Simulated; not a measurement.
**CH$_{4}$AlClO (SMILES C[O][AlH][Cl]): density, localisation and related maps**

Input file:

```
crystal:
  periodic: [false, false, false]
  atoms:
    - {symbol: C, position_ang: [0.132232, 1.250623, 0.263001]}
    - {symbol: O, position_ang: [0.645290, 0.051987, -0.246044]}
    - {symbol: Al, position_ang: [0.103413, -1.519677, -0.426623]}
    - {symbol: Cl, position_ang: [-1.828977, -2.007773, 0.224422]}
    - {symbol: H, position_ang: [0.118428, 2.012381, -0.522456]}
    - {symbol: H, position_ang: [-0.886521, 1.136165, 0.649967]}
    - {symbol: H, position_ang: [0.770224, 1.612626, 1.074965]}
    - {symbol: H, position_ang: [1.038010, -2.593332, -1.072933]}
basis:
  gaussian: {orbitals: def2-TZVPP}
hamiltonian: {xc: pbe0, dispersion: d4}
output: {orbitals: {seedname: orbitals}}
```

Launched as:

```sh
dft run in.yaml --threads 2 --pin off --events-out ev --progress --plain --max-ram 32768MiB --backend cpu
```

Geometry: PBE0-D4/def2-TZVP.

Method: RKS PBE0-D4/def2-TZVPP.

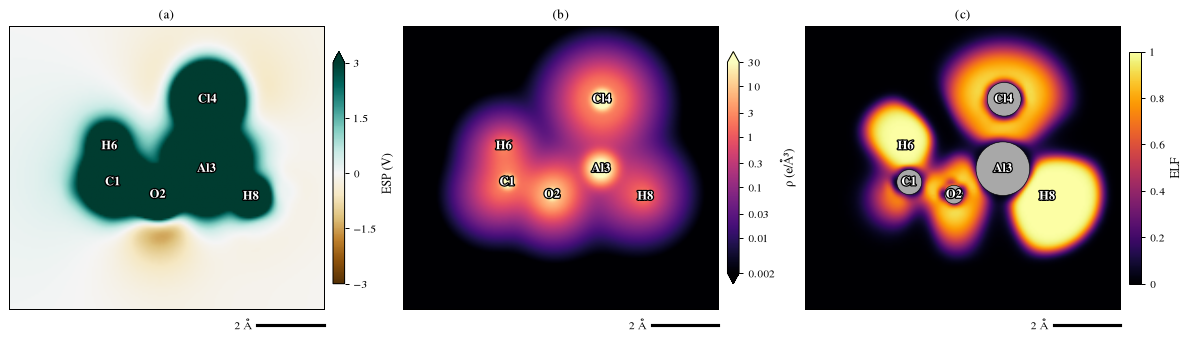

Figure 1. (a) molecular electrostatic potential; (b) total electron density; (c) ELF on the plane of atoms O2, Al3 and H8. Grey discs cover the atomic cores in the ELF map.

> What do the fields say about this system?

The section cuts through C, O, Al, Cl and H sites. C–O (1.40 Å): ρ at the midpoint is about 2.1 e/Å³, with its minimum of 1.8 e/Å³ about 0.5 Å from C; the ELF peaks at about 0.90 between the atoms (a polar covalent bond). Al–O (1.67 Å): ρ at the midpoint is about 0.93 e/Å³; the ELF peaks at about 0.85 in the valence shell of O, 0.6 Å from its nucleus, and is about 0.45 at the midpoint. Al–Cl (2.10 Å): the density is about 0.74 e/Å³ at the midpoint; the ELF peaks at about 0.85 in the valence shell of Cl, 0.9 Å from its nucleus, and is about 0.80 at the midpoint. C–H (1.10 Å): the density is about 2 e/Å³ at the midpoint; the ELF climbs to about 1 towards the hydrogen, as it does in any bond to H (an ordinary covalent bond to hydrogen). Al–H (1.56 Å): ρ at the midpoint is about 0.59 e/Å³; the ELF climbs to about 1 towards the hydrogen. The ELF also peaks beside O2 and Cl4, away from the bonds: lone-pair regions. In this plane, outside the dense part of the molecule, the potential is most negative (−1.5 V) near O2.

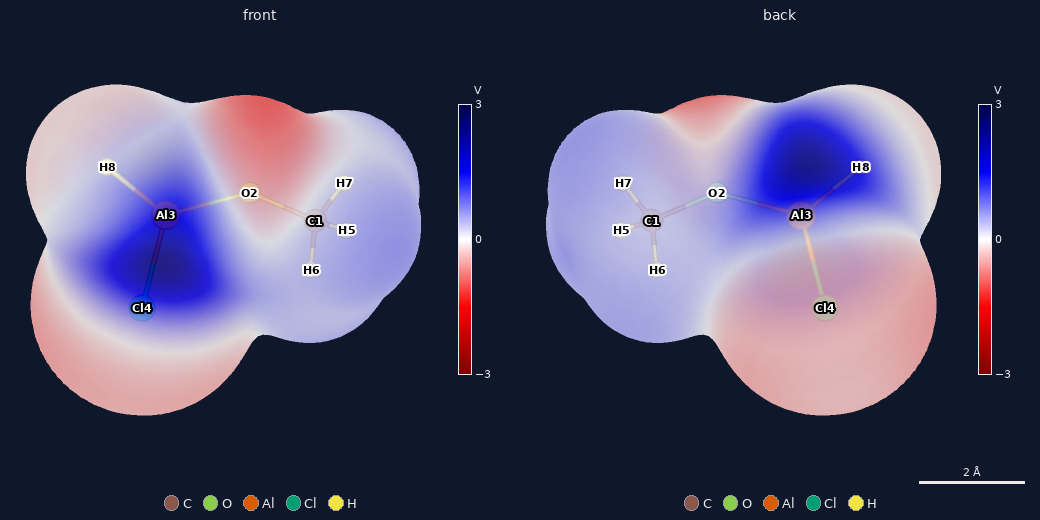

Figure 2. The molecular electrostatic potential painted on the density surface at 0.001 e/bohr³, seen from the front and from behind; red is negative and blue positive.

> Which sites attract a positive test charge, and which a negative one?

A positive charge is drawn to the negative regions and a negative charge to the positive ones. The most negative region (about −0.9 V) lies over O2, the most positive (about +2.4 V) over Al3.

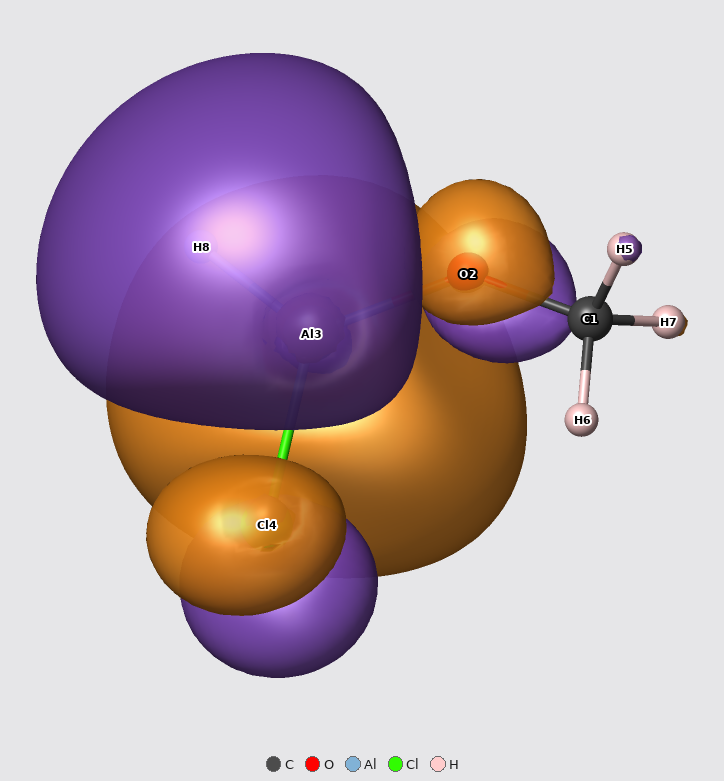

Figure 3. The LUMO at ±0.05 Å⁻³ᐟ² (orange and purple are the two phases), seen at a tilt.

> Where does this orbital lie, and at what energy?

It lies mainly on Al3 (about 75 %), Cl4 (about 10 %), H8 (about 5 %) and O2 (about 5 %). Its energy is −0.75 eV.

A run of the PBE0-D4/def2-TZVPP single point behind this (8 atoms in its input) took 2.5 s of wall time on 2 threads (processor not recorded). The program was a development build.
